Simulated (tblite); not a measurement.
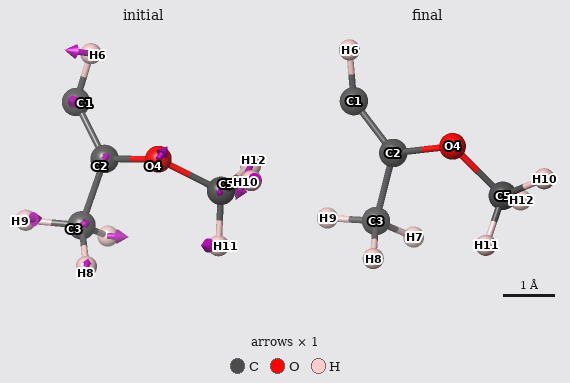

The structure of C4H7O (multiplicity 2) before (left) and after (right) a relaxation, at one scale. The purple arrows give the displacements, at their true length.

The picture is a ball-and-stick view, seen at a tilt.

Method: GFN2-xTB geometry optimisation, gas phase (tblite). 

> What changed between the two?

The energy falls by 0.307 eV in 100 geometry steps. H12 moves most after the best rigid fit: 0.79 Å. Largest moves by element: H 0.79 Å, O 0.34 Å, C 0.29 Å. Some distances before and after: C3–H9 1.131 → 1.086 Å, C2–C3 1.481 → 1.505 Å, C5–H12 1.118 → 1.095 Å, C1–C2 1.319 → 1.302 Å. Bond angles that change, for instance: C2–C1–H6 124.2° → 140.6°, C2–O4–C5 125.3° → 118.8°, H10–C5–H12 103.9° → 108.8°. Groups turn about C2–O4 by about 35°, C2–C3 by about 25°.

Cost: the GFN2-xTB geometry optimisation behind this (12 atoms in its input) needed 0.41 s (wall time) on one thread of Arm Neoverse V1, with a peak memory of 0.18 GiB. The host was shared with other jobs, which can slow a run.
